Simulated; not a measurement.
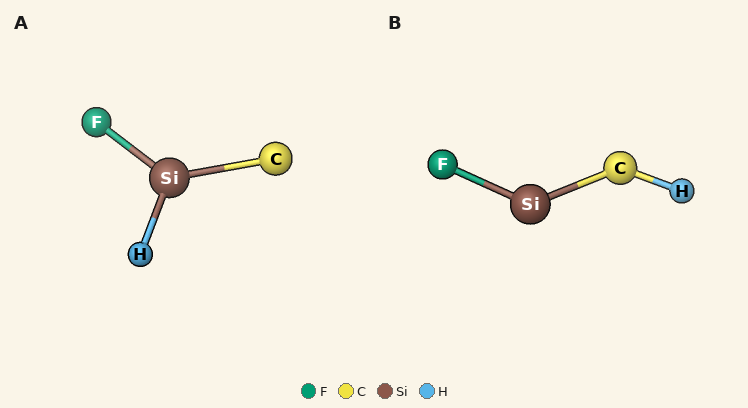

2 stationary structures of one formula. Geometries: PBE0-D4/def2-TZVP. Electronic energies: PBE0-D4/def2-TZVPP, without zero-point energy. No frequency run is at hand to confirm each as a minimum.

Which structure is the most stable?

Answer. B is lowest (Cs); A lies 188.6 kJ/mol above it (Cs).

Give E(B) − E(A) in kJ/mol at these levels too: RHF-CCSD(T) (frozen core)/def2-TZVPP; PBE-D4/def2-TZVPP; PBE0-D4/def2-TZVPP; r2SCAN-D4/def2-TZVPP; ωB97M-V/def2-TZVPP; PBE0-D4/def2-TZVP; B3LYP-D4/def2-TZVPP.

```json
{"level": "RHF-CCSD(T) (frozen core)/def2-TZVPP", "E(B) − E(A) (kJ/mol)": "−193.7"}
{"level": "PBE-D4/def2-TZVPP", "E(B) − E(A) (kJ/mol)": "−206.0"}
{"level": "PBE0-D4/def2-TZVPP", "E(B) − E(A) (kJ/mol)": "−188.6"}
{"level": "r2SCAN-D4/def2-TZVPP", "E(B) − E(A) (kJ/mol)": "−199.4"}
{"level": "ωB97M-V/def2-TZVPP", "E(B) − E(A) (kJ/mol)": "−168.8"}
{"level": "PBE0-D4/def2-TZVP", "E(B) − E(A) (kJ/mol)": "−187.7"}
{"level": "B3LYP-D4/def2-TZVPP", "E(B) − E(A) (kJ/mol)": "−180.8"}
```

Time and hardware: 14 timed runs behind this (inputs of 4 atoms) needed 0.7 to 10 s of wall time each (median 1.9 s), on 2 threads of Arm Neoverse V1. The hosts were shared with other jobs. The program was a development build.
